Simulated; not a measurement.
# Run report: SnO$_{2}$, single-point calculation

- system: SnO$_{2}$ (slab, 6 atoms in the cell)
- method: DFT, PBE, dispersion d3bj, plane waves, PAW, PAW set soft_1, no spin polarisation

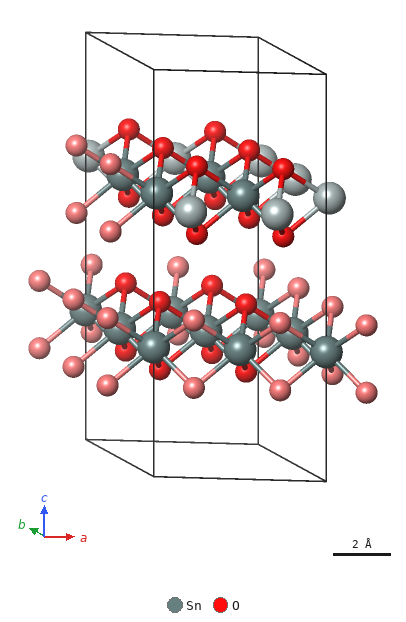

Fig. 1: The input geometry (ball-and-stick view of the 2 × 2 repeat of the cell, with the vacuum cut short, seen slightly off an axis; neighbours outside the cell are drawn fainter). Near neighbours in the crystal (not all of them lie inside the picture): Sn has 6 O at 2.17 Å; O has 3 Sn at 2.17 Å.

Summary:

| quantity | value |
| --- | --- |
| outcome | converged |
| electrons treated | 52 |
| free energy | −14315.1689 eV |
| Fermi energy | −1.115 eV |
| gap on the k-point mesh | 0.44 eV |
| largest force (length of the vector) | 0.038 eV/Å |
| hardware | 1 thread of Arm Neoverse V2, 24 GiB of memory available, shared host |
| wall time | 15 s |
| peak memory | 0.41 GiB |

Remarks:

Settings chosen away from the usual ones: scf.mixing.algorithm set to msr1; scf.mixing.beta set to 0.3; scf.mixing.ndim set to 4; basis.ecutwfc removed.

Input:
```yaml
crystal:
  lattice:
    - [3.0899079912, 0.0, 0.0]
    - [-1.5449539956, 2.6759388157, 0.0]
    - [0.0, 0.0, 22.421462272]
  atoms:
    - { symbol: Sn, position: [0.0, 0.0, 0.2555750155] }
    - { symbol: O, position: [0.3333333333, 0.6666666667, 0.3104494725] }
    - { symbol: O, position: [0.3333333333, 0.6666666667, 0.2007005585] }
    - { symbol: Sn, position: [0.1666666667, 0.3333333333, 0.4968942957] }
    - { symbol: O, position: [0.5, 1.0, 0.5517687527] }
    - { symbol: O, position: [0.5, 1.0, 0.4420198387] }
kpoints:
  mp_grid: { grid: [9, 9, 1] }
hamiltonian:
  xc: pbe
  pseudopotentials: { kind: paw, paw: { folder: soft_1 } }
  dispersion: d3bj
scf:
  occupations: { method: gaussian, width: 0.05 }
  mixing: { algorithm: msr1, beta: 0.3, ndim: 4 }
output:
  forces: true
  eigenvalues: true
efield:
  axis: 3
  dipole_correction: true
  ramp_width: 0.04
```

Launch command:
```bash
dft run input.yaml --threads 1 --pin off --max-ram 3072MiB --backend cpu --events-out ev --progress --plain --runs-dir out
```

Output:
```
Engine: dft, aarch64-unknown-linux-gnu
Pseudopotentials: kind: paw
Pseudopotential: Sn, paw, valence charge 14, recommended cutoff 420 eV (normal), [file]
Pseudopotential: O, paw, valence charge 6, recommended cutoff 420 eV (normal), [file]
Functional definition: PBE
  parameter kappa = 0.804
  parameter beta = 0.06672455060314922
  exchange = pbe_x(kappa = kappa, mu = beta*pi^2/3)
  correlation = pbe_c(beta = beta)
Crystal: 6 atoms, lattice volume = 185.390 Å³
Basis set: ecut = 420 eV, 3615 PW (Γ), exchange–correlation on 48×48×300 points (8 copies of the dense FFT grid, shifted against one another)
Bands: 32, of which v1, the nominal top of the filled ones, is band 26 counted from 1 (25 counted from 0)
Symmetry: 2 space group operations
Space group: Cm (ITA 8), of the structure as read, at distance tolerance 5.7e-5 Å
k-points: 25 of 81 (time reversal used)
Non-local potential: Sn, projectors of the file, l = 0: 2, l = 1: 2, l = 2: 2, l = 3: 1
Non-local potential: O, projectors of the file, l = 0: 2, l = 1: 2, l = 2: 1
PAW form: soft (Blöchl's): semilocal exchange-correlation on the pseudo side does not see the compensation charge
PAW one-centre angular grid: Sn, 590 points (default); XC on 64 Gauss nodes
PAW one-centre angular grid: O, 110 points (default); XC on 64 Gauss nodes
Initial density: superposition of atomic densities (neutral atoms: chi_scale 0, normalization atom)
Initial wavefunctions: pseudopotential atomic-orbital guess
Functional: x = pbe(κ = 0.804, μ = 0.2195149727645171), c = pbe(β = 0.06672455060314922)
SCF iter   1: F=—  HF=-14321.024537 eV  |F-HF|=—  |Δ(HF+E_count)|=         —  Δρ=9.98e-2  dr2=2.23e1  ethr=3.10e-3  p=-0.000 e·Å  D=-8.20e-8 V/Å  ΔV_dip=0.00 eV  dr2_dipole=1.45e-8  V_vac-E_F(+/−)=9.50/9.50 eV  ⟨swp⟩=7.9  Hψ=4114  notcnv=0
efield: sawtooth ramp at fractional position 0.8562 (placed from the atoms, in the widest stretch of the axis that holds none; the zero of the levels goes with the place), width 0.0400; the density the first Hamiltonian is built on has a dipole p = -0.000 e·Å; the dipole correction subtracts the counter field D = -8.20e-8 V/Å, which shifts the + side's vacuum level by +0.00 eV against the − side's; the planar-averaged density in the ramp window peaks in size at 1.6e-6 e/Å³
preconditioner: auto → Resta (q_TF=auto, 2.207 Å⁻¹)  ε∞=2.2  [insulator: Δε(μ)=2.266 eV  Ē_g=17.765 eV  σ=0.050 eV  W_gap=1.00  n_scr=14 (ndim 4)  ℏωp=19.7 eV  f_vac=0.535  D(μ)=0.00/eV (n_scr^D=0)  ε∞_Penn≈2.2  vacuum switching on, ρ_ref=2.3e-2 e/Å³]
SCF iter   2: F=—  HF=-14315.669795 eV  |F-HF|=—  |Δ(HF+E_count)|=    5.35e0  Δρ=3.12e-2  dr2=2.07e0  ethr=3.10e-3  p=-0.000 e·Å  D=-6.78e-5 V/Å  ΔV_dip=0.00 eV  dr2_dipole=2.18e-8  V_vac-E_F(+/−)=8.59/8.59 eV  ⟨swp⟩=3.3  Hψ=1975  notcnv=0  defer=48
SCF iter   3: F=—  HF=-14315.228026 eV  |F-HF|=—  |Δ(HF+E_count)|=   4.42e-1  Δρ=1.88e-2  dr2=3.16e-1  ethr=3.10e-3  p=-0.000 e·Å  D=-1.35e-4 V/Å  ΔV_dip=0.00 eV  dr2_dipole=5.39e-9  V_vac-E_F(+/−)=8.32/8.32 eV  ⟨swp⟩=2.5  Hψ=1352  notcnv=0  defer=48
SCF iter   4: F=—  HF=-14315.167796 eV  |F-HF|=—  |Δ(HF+E_count)|=   6.02e-2  Δρ=1.85e-3  dr2=4.00e-3  ethr=6.08e-4  p=-0.000 e·Å  D=-5.19e-5 V/Å  ΔV_dip=0.00 eV  dr2_dipole=3.28e-6  V_vac-E_F(+/−)=8.15/8.15 eV  ⟨swp⟩=2.8  Hψ=1340  notcnv=0  defer=48
SCF iter   5: F=—  HF=-14315.169285 eV  |F-HF|=—  |Δ(HF+E_count)|=   1.49e-3  Δρ=1.52e-3  dr2=6.54e-3  ethr=7.69e-6  p=-0.001 e·Å  D=-7.85e-4 V/Å  ΔV_dip=0.02 eV  dr2_dipole=2.40e-5  V_vac-E_F(+/−)=8.18/8.16 eV  ⟨swp⟩=3.5  Hψ=1711  notcnv=0  defer=48
SCF iter   6: F=—  HF=-14315.168846 eV  |F-HF|=—  |Δ(HF+E_count)|=   4.39e-4  Δρ=7.16e-4  dr2=1.31e-3  ethr=7.69e-6  p=0.000 e·Å  D=8.60e-5 V/Å  ΔV_dip=-0.00 eV  dr2_dipole=5.01e-6  V_vac-E_F(+/−)=8.14/8.14 eV  ⟨swp⟩=2.2  Hψ=992  notcnv=0  defer=48
SCF iter   7: F=—  HF=-14315.168820 eV  |F-HF|=—  |Δ(HF+E_count)|=   2.62e-5  Δρ=2.47e-4  dr2=1.34e-4  ethr=2.53e-6  p=-0.000 e·Å  D=-1.70e-4 V/Å  ΔV_dip=0.00 eV  dr2_dipole=5.01e-8  V_vac-E_F(+/−)=8.14/8.14 eV  ⟨swp⟩=1.2  Hψ=758  notcnv=0  defer=48
SCF iter   8: F=—  HF=-14315.168822 eV  |F-HF|=—  |Δ(HF+E_count)|=   2.10e-6  Δρ=7.30e-5  dr2=8.64e-6  ethr=2.58e-7  p=-0.000 e·Å  D=-7.64e-5 V/Å  ΔV_dip=0.00 eV  dr2_dipole=7.93e-7  V_vac-E_F(+/−)=8.14/8.14 eV  ⟨swp⟩=2.7  Hψ=1235  notcnv=0  defer=48
SCF iter   9: F=—  HF=-14315.168873 eV  |F-HF|=—  |Δ(HF+E_count)|=   5.14e-5  Δρ=6.39e-5  dr2=1.08e-5  ethr=1.66e-8  p=-0.000 e·Å  D=-3.63e-4 V/Å  ΔV_dip=0.01 eV  dr2_dipole=2.31e-6  V_vac-E_F(+/−)=8.15/8.14 eV  ⟨swp⟩=3.3  Hψ=1646  notcnv=0  defer=48
SCF iter  10: F=—  HF=-14315.168872 eV  |F-HF|=—  |Δ(HF+E_count)|=   1.14e-6  Δρ=2.97e-5  dr2=2.20e-6  ethr=1.66e-8  p=-0.000 e·Å  D=-1.22e-4 V/Å  ΔV_dip=0.00 eV  dr2_dipole=2.10e-7  V_vac-E_F(+/−)=8.14/8.14 eV  ⟨swp⟩=2.1  Hψ=903  notcnv=0  defer=48
SCF iter  11: F=—  HF=-14315.168872 eV  |F-HF|=—  |Δ(HF+E_count)|=   2.40e-8  Δρ=8.54e-6  dr2=1.49e-7  ethr=4.23e-9  p=-0.000 e·Å  D=-1.63e-4 V/Å  ΔV_dip=0.00 eV  dr2_dipole=2.11e-8  V_vac-E_F(+/−)=8.14/8.14 eV  ⟨swp⟩=2.0  Hψ=857  notcnv=0  defer=48
SCF iter  12: F=-14315.168872 eV  HF=-14315.168872 eV  |F-HF|=6.96e-9  |Δ(HF+E_count)|=   5.58e-9  Δρ=3.64e-6  dr2=2.13e-8  ethr=1.92e-10  p=-0.000 e·Å  D=-1.79e-4 V/Å  ΔV_dip=0.00 eV  dr2_dipole=3.46e-10  V_vac-E_F(+/−)=8.14/8.14 eV  ⟨swp⟩=16.6  Hψ=4490  notcnv=0
SCF 1 converged in 12 iterations: F = -14315.168872 eV  dr2 = 2.13e-8
  greatest PAW one-centre occupation: 0.995 electrons in one spin orbital (limit 2), on the Sn atom at site 0 (counted from 0), in its partial waves of l = 2
```

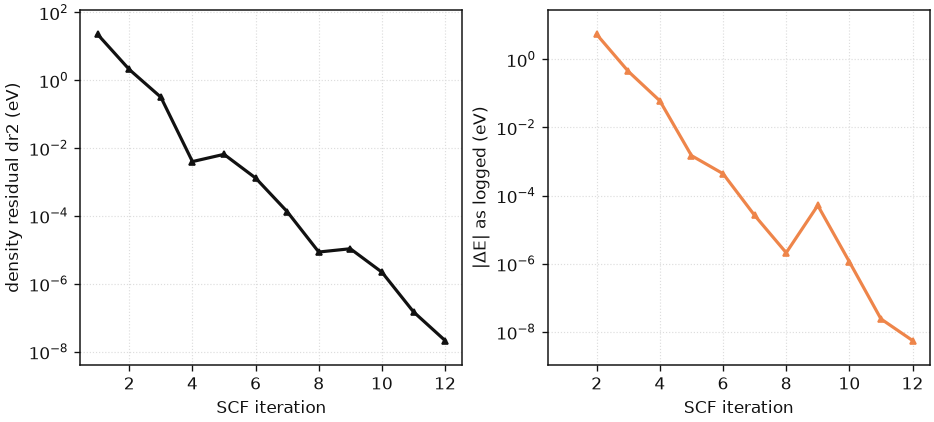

Fig. 2: Convergence of the self-consistent field: density residual dr2 and size of the energy change against the SCF iteration. The residual falls almost steadily, with no more than small rises.

```
SCF converged after 12 iterations
Free energy (F): -14315.168872 eV
Harris-Foulkes:  -14315.168872 eV  (|F-HF|=6.96e-9)
Internal energy: -14315.168872 eV  (E = F + TS)
E sigma→0 (E₀):  -14315.168872 eV
Fermi energy:    -1.115006 eV
Dipole field:    D = -0.000205 V/Å  (p = -0.000210 e·Å, saw-weighted, corrected)
Work function:   Φ+ = 8.1443 eV   Φ− = 8.1397 eV
Levels:          The Fermi level and band energies are counted from a zero that moves with the ramp; work functions are not
--- Per-component energies (eV) ---
  E_band       = -687.707135
  E_kinetic    = 1007.934812
  E_local      = -38717.776319  (includes V_loc(G=0)·N_el)
  E_nonlocal   = 498.990200
  E_hartree    = 18935.947810
  E_xc         = -535.329941
  E_vxc        = -522.845265  (∫ρ·V_xc dr)
  E_paw        = -9393.677857  (= ΣΔE_a)
  E_vpaw       = -825.920942  (= ΣTr[D̂ρ^β])
  E_aug_tail   = 0.003378  (compensation charges beyond the density's cutoff)
  E_efield     = 0.000000  (sawtooth field / dipole correction)
  E_vefield    = 0.000000  (∫n·V_field dr)
  E_ewald      = 13889.615486
  E_disp       = -0.876441  (pairwise vdW)
  E_smearing   = -0.000000  (= −TS)
  E_closure    = 0.000000  (closes the sum)
  Σ components = -14315.168872   (vs F -14315.168872, Δ=0.00e0)
--- Forces (eV/Å), atoms counted from 1 ---
  atom   1  Sn     0.00000000     0.00089591     0.03217490
  atom   2  O      0.00000000    -0.03664405    -0.01160998
  atom   3  O      0.00000000     0.00499632     0.00853918
  atom   4  Sn     0.00000000     0.00335386    -0.03352821
  atom   5  O      0.00000000    -0.00425763    -0.00820409
  atom   6  O      0.00000000     0.03165563     0.01260677
  max |Σ_I F_I| component: 2.14e-5 eV/Å
--- Band table (eV; the first three rows and the last of 25) ---
  k-point 0: bands = ["-22.1977", "-22.1977", "-22.1939", "-22.1938", "-22.1259", "-22.1220", "-21.8639", "-21.8637", "-21.8601", "-21.8598", "-19.9573", "-19.9283", "-18.2620", "-18.2151", "-7.1468", "-6.9887", "-2.8114", "-2.8071", "-2.8008", "-2.7979", "-2.3870", "-2.2604", "-2.2542", "-2.2495", "-2.2457", "-1.9335", "-0.8954", "-0.5504", "4.2140", "4.5189", "6.7230", "6.9328"]
  k-point 1: bands = ["-22.2644", "-22.2604", "-22.1587", "-22.1549", "-22.0693", "-22.0655", "-21.9433", "-21.9397", "-21.8713", "-21.8671", "-19.8033", "-19.7750", "-18.1066", "-18.0615", "-7.1868", "-7.0612", "-3.5113", "-3.3936", "-2.9767", "-2.9601", "-2.7194", "-2.6958", "-2.2832", "-2.2813", "-2.2648", "-1.8419", "-0.1862", "0.0382", "4.7986", "5.0871", "6.9562", "7.1699"]
  k-point 2: bands = ["-22.3854", "-22.3813", "-22.1232", "-22.1194", "-22.0584", "-22.0546", "-21.9706", "-21.9668", "-21.8898", "-21.8856", "-19.3869", "-19.3608", "-17.7273", "-17.6871", "-7.4146", "-7.3600", "-4.4558", "-4.2382", "-3.6597", "-3.6279", "-3.3782", "-3.3568", "-2.3395", "-2.3140", "-2.0729", "-1.6866", "0.8808", "0.9897", "5.9035", "5.9704", "6.0827", "6.3611"]
  k-point 24: bands = ["-22.4530", "-22.4492", "-22.3359", "-22.3315", "-22.0261", "-22.0226", "-21.9586", "-21.9550", "-21.8206", "-21.8163", "-18.5772", "-18.5527", "-17.1284", "-17.0934", "-7.9669", "-7.9484", "-5.1026", "-5.0780", "-4.6599", "-4.5874", "-4.5626", "-4.4192", "-2.8341", "-2.8101", "-1.7342", "-1.4285", "2.3064", "2.3505", "4.3103", "4.3169", "7.7861", "8.0747"]
```
